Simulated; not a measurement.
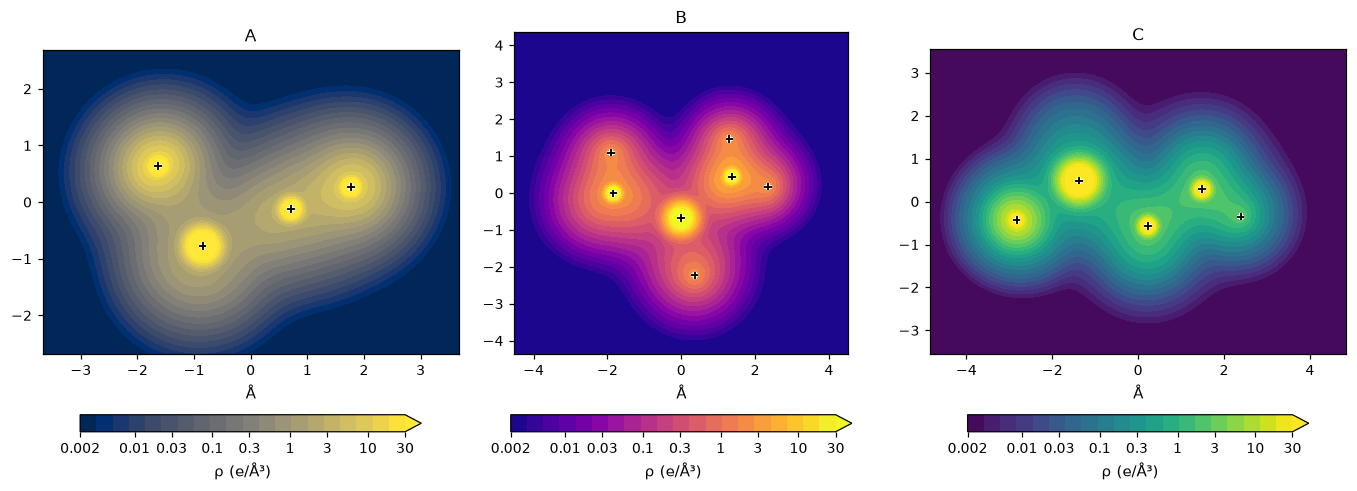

The total electron density of 3 systems, each on a plane through atoms (crosses mark nuclei in the plane).

All numbers below come from isolated molecule in a Gaussian basis; Kohn-Sham density functional theory, functional PBE0.

System 1: C2H5F3Ge, the plane of atoms C2, C1 and H8. Geometry: PBE0-D3(BJ)/def2-SVP.

```xyz
11

C    -1.7549   -0.8418    0.4294
C    -1.3235    0.6076    0.2323
F    -0.4165    0.1872   -2.6330
F     0.5808    2.3976   -1.3578
F     1.4806   -0.1018   -0.6896
Ge    0.0586    0.7815   -1.0892
H    -0.9162   -1.4700    0.7640
H    -2.5473   -0.9089    1.1895
H    -2.1471   -1.2757   -0.5022
H    -0.9284    1.0521    1.1594
H    -2.1568    1.2463   -0.1009
```

System 2: CH6AlN (SMILES [CH3][AlH][NH2]), the plane of atoms Al2, C1 and H9. Geometry: r2SCAN-D4/def2-SVP.

| atom | x (Å) | y (Å) | z (Å) |
| --- | --- | --- | --- |
| C | 0.6041 | 1.3043 | 0.2764 |
| Al | 0.7097 | -0.4015 | -0.6703 |
| N | -0.7447 | -1.1121 | -1.4043 |
| H | 0.9323 | 1.2011 | 1.3258 |
| H | 1.2733 | 2.0565 | -0.1773 |
| H | -0.7691 | -1.9925 | -1.9107 |
| H | -1.6777 | -0.7103 | -1.3869 |
| H | 2.0563 | -1.2316 | -0.8376 |
| H | -0.4114 | 1.7337 | 0.2905 |

System 3: CFOS (SMILES O=C=[S+]F) (charge +1), the molecular plane. Geometry: B3LYP-D3(BJ)/6-311G**.

```yaml
atoms:
  - { symbol: C, position_ang: [0.0359, -0.5418, 0.3989] }
  - { symbol: F, position_ang: [1.5732, 1.3666, 0.6639] }
  - { symbol: O, position_ang: [-1.0315, -0.7871, 0.1497] }
  - { symbol: S, position_ang: [1.6543, -0.2374, 0.7807] }
```

Q: Match each panel to its system.

A: Panel A is system 3, CFOS: the plane holds C, F, O and S. C–O (1.12 Å): ρ at the midpoint is about 4.2 e/Å³. Panel B is system 2, CH6AlN: the plane holds C, Al, N and H. Al–N (1.78 Å): ρ at the midpoint is about 0.85 e/Å³. Panel C is system 1, C2H5F3Ge: the plane holds C, F, Ge and H. C–C (1.52 Å): ρ is about 1.6 e/Å³ halfway.

Time and hardware: 3 timed runs behind this (inputs of 4 to 11 atoms) took 13 to 29 s of wall time each, on 1 to 2 threads of AMD EPYC (Zen 3). Launch command of the longest: `dft run input.yaml --threads 2 --pin off --max-ram 4350MiB --events-out events.jsonl --progress --plain --runs-dir runs`. The hosts were shared, so the times are rough. The program was a development build.
